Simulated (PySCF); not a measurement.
**C₇H₅Cl₃O₂: density, localisation and related maps**

```xyz
17

C    -0.8749   -1.5171    1.7266
C    -0.6682   -0.8122    0.6048
C     0.6316   -0.3437    0.2529
C     1.7176    0.0948   -0.0706
C     2.9494    0.6936   -0.5362
O     3.0031    1.4753   -1.4495
O     4.0110    0.2869    0.1634
C    -1.7591   -0.4368   -0.3878
Cl   -3.3755   -0.9020    0.1872
Cl   -1.4232   -1.3074   -1.9298
C    -1.7548    1.0455   -0.7455
Cl   -2.0009    2.0598    0.6875
H    -0.0371   -1.7581    2.3831
H    -1.8760   -1.8539    1.9990
H     4.7800    0.7387   -0.2189
H    -0.7833    1.3035   -1.1880
H    -2.5560    1.2447   -1.4678
```

Geometry: PBE0-D3(BJ)/def2-SVP.

The calculation used B3LYP/def2-SVPD, SCF density, gas phase in PySCF.

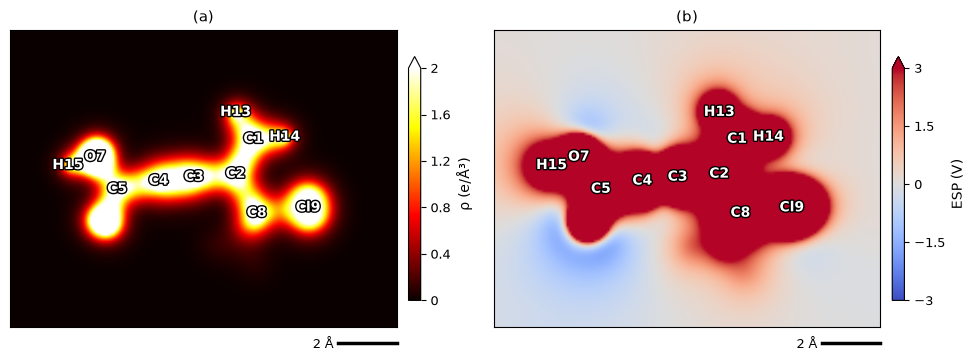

Figure 1. (a) total electron density; (b) electrostatic potential on the plane of atoms C2, C1 and H14.

What do the fields say about this system?

Answer. The plane passes through C, O, Cl and H nuclei.
C–C (1.22 Å): the density is about 2.7 e/Å³ at the midpoint.
C–Cl (1.78 Å): ρ is about 1.3 e/Å³ halfway.
O–H (0.97 Å): ρ is about 3.7 e/Å³ halfway.
C–O (1.33 Å): ρ is about 2.5 e/Å³ halfway.
C–C (1.34 Å): ρ at the midpoint is about 2.3 e/Å³.
In this plane, outside the dense part of the molecule, the potential is most negative (−1.6 V) near O6, which lies off the plane.

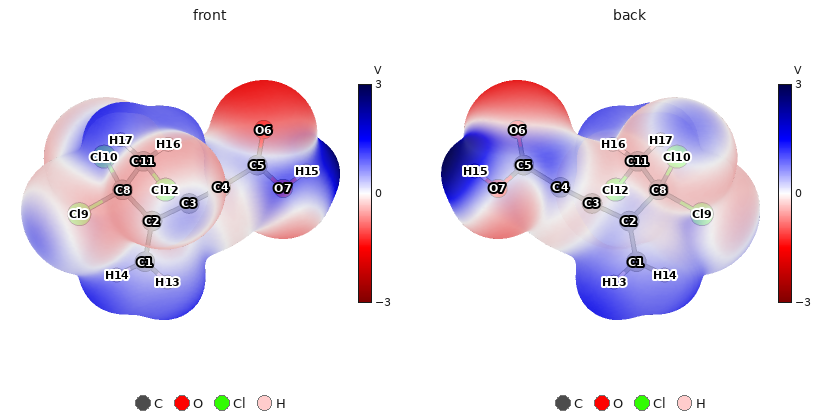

Figure 2. The electrostatic potential painted on the density surface at 0.002 e/bohr³, seen from the front and from behind; red is negative and blue positive.

Where is the surface potential most negative and most positive?

Answer. The most negative region (about −1.4 V) lies over O6, the most positive (about +2.8 V) over H15. Cl9 shows a σ-hole: about +0.8 V at the tip opposite its bond, against about −0.1 V on its flanks. Cl10 shows a σ-hole: about +0.7 V at the tip opposite its bond, against about −0.2 V on its flanks. Cl12 shows a σ-hole: about +0.5 V at the tip opposite its bond, against about −0.4 V on its flanks. O6 is a likely acceptor of a hydrogen bond.

How polar is the molecule by this calculation?

Answer. Its dipole moment is 2.03 D.

Cost: the TDDFT B3LYP/def2-SVPD run behind this (17 atoms in its input) needed 57 s on 2 threads of AMD EPYC 7R13, with a peak memory of 1.8 GiB. The host was shared with other jobs, which can slow a run.
